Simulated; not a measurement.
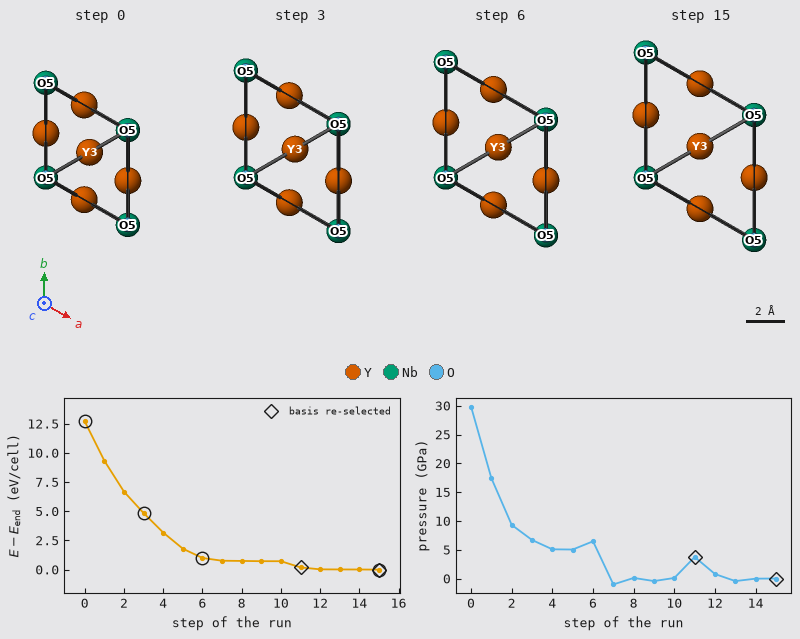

Frames of a relaxation of crystalline Y3NbO (a generated structure, set up in P-62m) (coarse preliminary run), marked on the history of the run. The picture is a ball-and-stick view of the cell of the calculation, seen along the c axis.

All numbers below come from DFT PBE, scalar-relativistic, plane waves, PAW.

Input file:
```yaml
crystal:
  lattice:
    - [5.03236411, 0.0, 0.0]
    - [-2.51618205, 4.35815516, 0.0]
    - [0.0, 0.0, 5.21031114]
  atoms:
    - { symbol: "Y", position: [0.46717885, 0.0, 0.5] }
    - { symbol: "Y", position: [0.0, 0.46717885, 0.5] }
    - { symbol: "Y", position: [0.53282115, 0.53282115, 0.5] }
    - { symbol: Nb, position: [0.0, 0.0, 0.5] }
    - { symbol: O, position: [0.0, 0.0, 0.0] }
basis:
  ecutwfc: 420
kpoints:
  mp_grid: { grid: [6, 6, 4] }
hamiltonian:
  xc: pbe
scf:
  occupations: { method: gaussian, width: 0.1 }
  lower_state_search: "off"
output:
  forces: true
  stress: true
  eigenvalues: true
relax:
  adjacent_minimum: "off"
  f_tol: 0.04
  max_steps: 70
  cell: { stress_tol: 0.4 }
```

Run as
```bash
dft run input.yaml --threads 1 --pin off --max-ram 2560MiB --backend cpu --events-out ev --progress --plain --runs-dir out
```

### Describe the path.

The largest moves relative to the cell, 0.22 Å, are those of Y1, Y2 and Y3. Y1 goes along +a. O and Nb stay in place. The drawn cell changes as follows: a = b 5.032 → 6.644 Å (+32.0 %), c 5.210 → 3.833 Å (−26.4 %); the volume changes by +28.2 %. Among the contacts that change: Y1–Nb4 2.351 → 3.322 Å, Y1–Y2 2.532 → 3.322 Å, Nb4–O5 2.605 → 1.917 Å, Y1–Nb4 (another image) 2.681 → 3.321 Å. The space group (tolerance 0.01 Å) goes from P-62m (No. 189) to P6/mmm (No. 191). The energy falls by 12.698 eV per cell of the calculation in 13 accepted moves (15 points after the start). Largest force component: 0.7 eV/Å at the start, 0.00036 eV/Å at the end. Pressure: 29.84 GPa at the start and 0.02 GPa at the end. The SCF was repeated twice at an unchanged geometry on a basis and grid sized afresh for the cell, which shifted the energy by 0.530 eV per cell of the calculation at most. Energy changes below include the shifts from bases selected anew. From step 0 to 3: volume +12.5 %, energy −7.853 eV per cell of the calculation. From step 3 to 6: Y atoms move most (0.04 Å), volume −2.8 %, energy −3.847 eV per cell of the calculation. From step 6 to 15: Y atoms move most (0.16 Å), volume +17.3 %, energy −0.998 eV per cell of the calculation.

| step | E − E(0), meV/atom | largest force component, eV/Å | pressure, GPa | volume, Å³/atom | note |
| --- | --- | --- | --- | --- | --- |
| 0 | 0.00 | 0.6964 | 29.84 | 22.854 |  |
| 1 | -674.37 | 0.3543 | 17.43 | 24.602 |  |
| 2 | -1203.64 | 0.2233 | 9.32 | 25.573 |  |
| 3 | -1570.52 | 0.1898 | 6.70 | 25.714 |  |
| 4 | -1904.64 | 0.1354 | 5.08 | 25.581 |  |
| 5 | -2180.76 | 0.1697 | 5.05 | 25.196 |  |
| 6 | -2339.96 | 0.1599 | 6.47 | 24.990 |  |
| 7 | -2387.23 | 0.1610 | -1.01 | 27.377 |  |
| 8 | -2390.71 | 0.1293 | 0.12 | 27.022 |  |
| 9 | -2395.03 | 0.0050 | -0.42 | 27.187 |  |
| 10 | -2395.32 | 0.0011 | 0.12 | 27.006 |  |
| 11 | -2501.41 | 0.0014 | 3.75 | 27.006 | same geometry, new basis |
| 12 | -2534.92 | 0.0172 | 0.79 | 28.676 |  |
| 13 | -2536.45 | 0.0003 | -0.43 | 29.620 |  |
| 14 | -2537.46 | 0.0004 | -0.01 | 29.305 |  |
| 15 | -2539.59 | 0.0004 | 0.02 | 29.305 | same geometry, new basis |

Limits of the set-up: without a dispersion correction the spacing of layers or molecules that only dispersion holds together is unreliable.

Time and hardware: the PBE cell relaxation behind this (5 atoms in its input) took 2 min (wall time) on one thread of Arm Neoverse V2, with a peak memory of 0.4 GiB. The host was shared, so the time is rough. The program was a development build.
